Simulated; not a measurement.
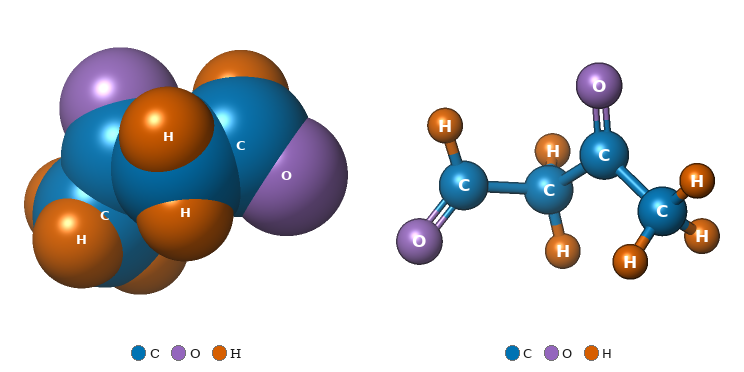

Both panels show the same species.

The computed structure is the end point of a PBE0-D4/def2-TZVP optimisation.

Give the formula.

Answer. C4H6O2, 12 atoms: 4 carbon, 6 hydrogen and 2 oxygen.

Name functional groups in it.

Answer. Among them: aldehyde, ketone.

A run of the PBE0-D4/def2-TZVP relaxation behind this (12 atoms in its input) needed 37 s of wall time on 4 threads of Intel Xeon 6975P-C. The host was shared, so the time is rough. The program was a development build.
